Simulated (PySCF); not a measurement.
# [CuH4N2]− ([Cu(NH2)2]-): a chain of runs

We compute a single-point energy (HF/def2-SVPD), then the energy (CCSD(T)/STO-6G) of [CuH4N2]− ([Cu(NH2)2]-). Input form: a Python script.

The results are computed with PySCF 2.14.0.

## Step 1: The structure to begin with

The species is [CuH4N2]− (7 atoms), typed as a singlet with charge -1. SMILES: `[NH2][Cu-][NH2]`. Geometry: a GFN2-xTB relaxation, a rough one for these elements and not checked as a minimum.

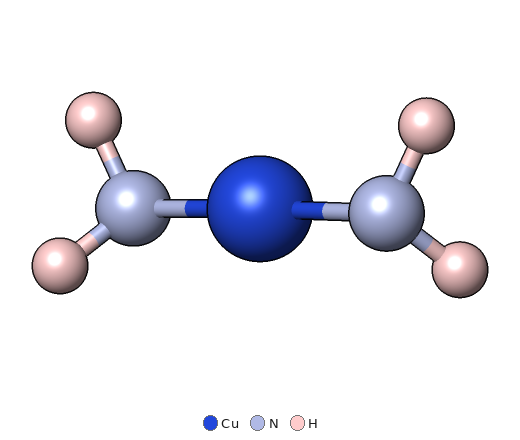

Viewed from a chosen angle; copper blue, nitrogen light blue, hydrogen pink.

## Step 2: The energy at HF/def2-SVPD (density fitting with def2-universal-jkfit, max memory mb 1860) (run 4)

input.py

```python
from pyscf import gto, scf

mol = gto.M(
    atom='''
Cu  -0.048970  -0.056490   0.000170
N   -0.279940   0.125200   1.814400
H    0.433400   0.731400   2.226910
H   -0.159490  -0.774840   2.285220
N    0.153460  -0.268890  -1.813380
H    0.657570   0.516550  -2.232040
H   -0.756030  -0.272920  -2.281280
''',
    charge=-1,
    basis='def2-svpd',
    spin=0,
    verbose=3,
    max_memory=1860,
)

mf = scf.RHF(mol)
mf = mf.density_fit(auxbasis='def2-universal-jkfit')
mf.max_cycle = 100
mf.kernel()
if not mf.converged:
    mf = mf.newton().run(mf.mo_coeff, mf.mo_occ)

etot = mf.e_tot
print(f'total energy: {etot:.8f} hartree')
```

Run with:

```
$ OMP_NUM_THREADS=1 python input.py
```

The program printed:

```text
converged SCF energy = -1749.84418822006
total energy: -1749.84418822 hartree
```

It took 1.8 s on 1 thread of Arm Neoverse V1, shared host; peak memory 0.15 GiB.

## Step 3: A single-point energy at CCSD(T)/STO-6G (sfX2C, max memory mb 1860) (run 6)

job.py

```python
from pyscf import gto, scf, cc

mol = gto.M(
    atom='''
Cu  -0.048970  -0.056490   0.000170
N   -0.279940   0.125200   1.814400
H    0.433400   0.731400   2.226910
H   -0.159490  -0.774840   2.285220
N    0.153460  -0.268890  -1.813380
H    0.657570   0.516550  -2.232040
H   -0.756030  -0.272920  -2.281280
''',
    charge=-1,
    spin=0,
    max_memory=1860,
    basis='sto-6g',
    verbose=3,
    cart=True,
)

hf = scf.RHF(mol)
hf = hf.x2c()
hf.kernel()
if not hf.converged:
    hf = hf.newton().run(hf.mo_coeff, hf.mo_occ)

mycc = cc.CCSD(hf, frozen=7)
mycc.kernel()
e_t = mycc.ccsd_t()
etot = mycc.e_tot + e_t
print(f'total energy: {etot:.8f} hartree')
```

Run with:

```
$ OMP_NUM_THREADS=1 python job.py
```

The program printed:

```text
converged SCF energy = -1753.76105123197
CCSD not converged
E(CCSD) = -1754.060609384084  E_corr = -0.2995581521114928
CCSD(T) correction = -0.0175544230683776
total energy: -1754.07816381 hartree
```

Wall time 3.6 s (1 thread of Arm Neoverse V1, shared host); peak memory 0.13 GiB.

No converged result was reached.

## Step 4: Results

```
                          quantity                      value
 run 4, HF/def2-SVPD: total energy             -1749.84419 Eh
  run 4, HF/def2-SVPD: HOMO energy                   -3.27 eV
  run 4, HF/def2-SVPD: LUMO energy                    6.03 eV
run 4, HF/def2-SVPD: HOMO–LUMO gap                    9.30 eV
             run 6, CCSD(T)/STO-6G  no result (not converged)
```

In words: 1 of the 2 runs gave no usable result.
